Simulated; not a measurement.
**C$_{4}$H$_{7}$FOSi$_{2}$: density, localisation and related maps**

The calculation's input:

```
crystal:
  periodic: [false, false, false]
  atoms:
    - symbol: C
      position_ang: [0.107373, -2.149251, -0.632165]
    - symbol: C
      position_ang: [0.421303, -0.979004, -0.574729]
    - symbol: C
      position_ang: [0.786005, 0.428935, -0.466748]
    - symbol: C
      position_ang: [2.226916, 0.639292, 0.122037]
    - symbol: F
      position_ang: [2.217248, -0.732235, 2.698006]
    - symbol: O
      position_ang: [0.523820, 1.294249, 2.161022]
    - symbol: Si
      position_ang: [2.085327, 0.729820, 2.003661]
    - symbol: Si
      position_ang: [-0.410112, 1.332971, 0.758194]
    - symbol: H
      position_ang: [-0.166686, -3.185753, -0.686368]
    - symbol: H
      position_ang: [0.719381, 0.891511, -1.467365]
    - symbol: H
      position_ang: [2.922171, -0.133881, -0.240361]
    - symbol: H
      position_ang: [2.621208, 1.611601, -0.224261]
    - symbol: H
      position_ang: [3.045997, 1.611072, 2.703397]
    - symbol: H
      position_ang: [-0.641841, 2.747026, 0.345933]
    - symbol: H
      position_ang: [-1.703245, 0.632604, 0.951370]
basis:
  gaussian:
    orbitals: def2-SVPD
hamiltonian:
  xc: {name: PBE0}
output:
  forces: true
  orbitals: {seedname: orbitals}
```

Run with:

```sh
dft run input.yaml --threads 4 --pin off --max-ram 7830MiB --events-out events.jsonl --progress --plain --runs-dir runs
```

Geometry: B3LYP/def2-SVP.

The calculation used an electronic-structure code, isolated molecule in a Gaussian basis; Kohn-Sham density functional theory, functional PBE0.

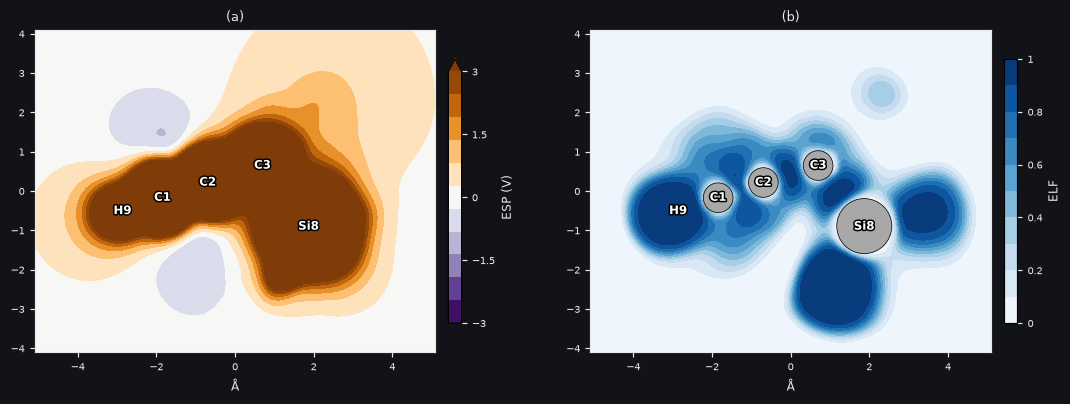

Figure 1. (a) electrostatic potential; (b) ELF on the plane of atoms C2, C3 and Si8. Grey discs cover the atomic cores in the ELF map.

### What does the map show?

- The plane passes through C, Si and H nuclei.
- C–C (1.21 Å): the ELF peaks at about 0.80 between the atoms (a short, multiple covalent bond).
- C–H (1.07 Å): the ELF climbs to about 1 towards the hydrogen, as it does in any bond to H: a covalent bond by its length.
- C–Si (1.94 Å): the ELF peaks at about 0.95 between the atoms, as expected for a shared electron pair.
- In this plane, outside the dense part of the molecule, the potential is most negative (−0.8 V) near C1.

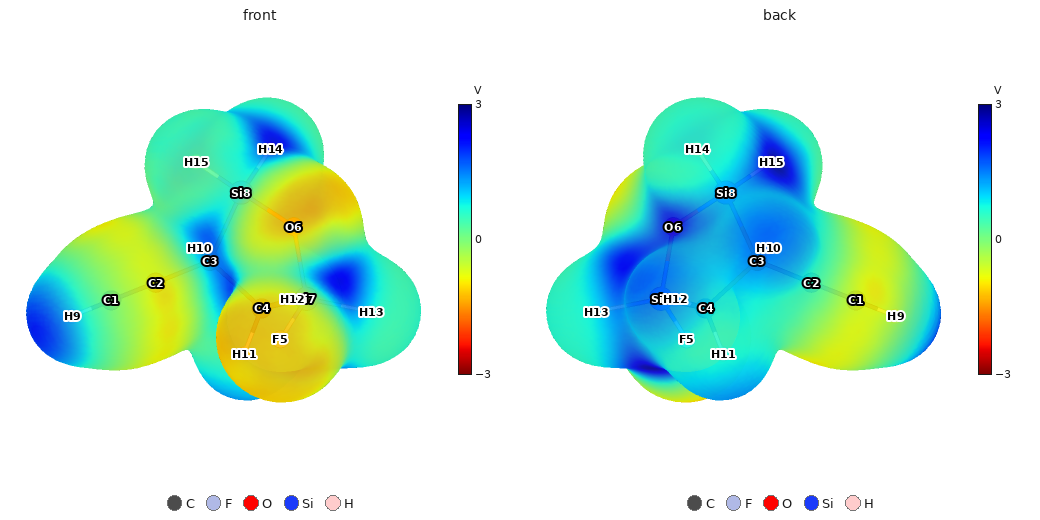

Figure 2. The electrostatic potential painted on the density surface at 0.004 e/bohr³, seen from the front and from behind; the colour scale runs from red (negative) to blue (positive).

### Which sites attract a positive test charge, and which a negative one?

A positive charge is drawn to the negative regions and a negative charge to the positive ones. The most negative region (about −1.3 V, or −30 kcal/mol for a unit charge) lies over F5 and O6, the most positive (about +2.6 V, or +60 kcal/mol for a unit charge) over Si7 and Si8.

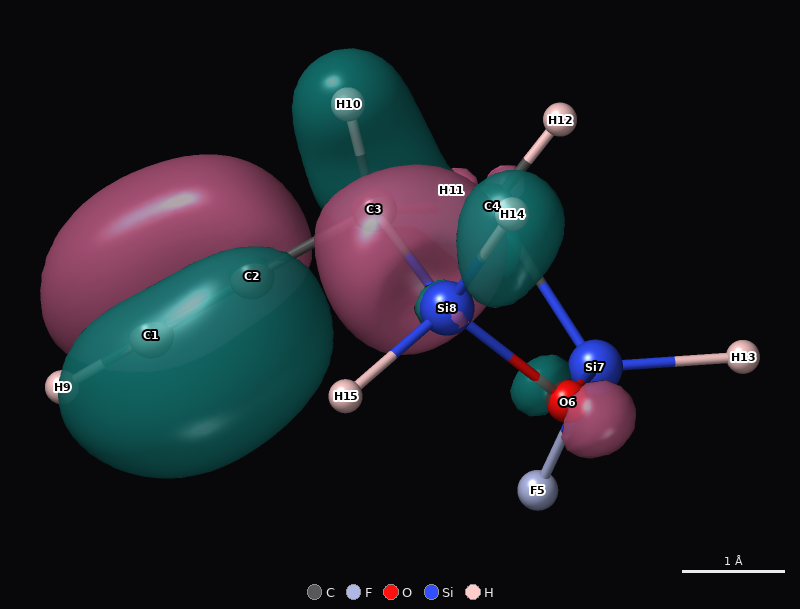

Figure 3. The HOMO at ±0.1 Å⁻³ᐟ² (teal and pink are the two phases), seen from one side.

### What is the character of this orbital?

Its weight (Hirshfeld) is mainly on C1 (about 40 %), C2 (about 25 %), C3 (about 10 %) and Si8 (about 10 %); π-bonding across C1–C2. Its energy is −7.52 eV.

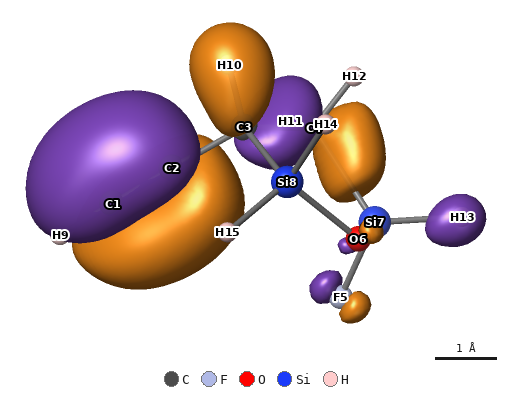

Figure 4. The HOMO−1 at ±0.08 Å⁻³ᐟ² (orange and purple are the two phases), seen from one side.

### Where does this orbital lie, and at what energy?

It lies mainly on C1 (about 40 %) and C2 (about 35 %); π-bonding across C1–C2. Its energy is −7.91 eV.

Timing: the run behind this (15 atoms in its input) took 5.1 s on 4 threads of Intel Xeon Platinum 8488C (Sapphire Rapids). The host was shared, so the time is rough. The program was a development build.
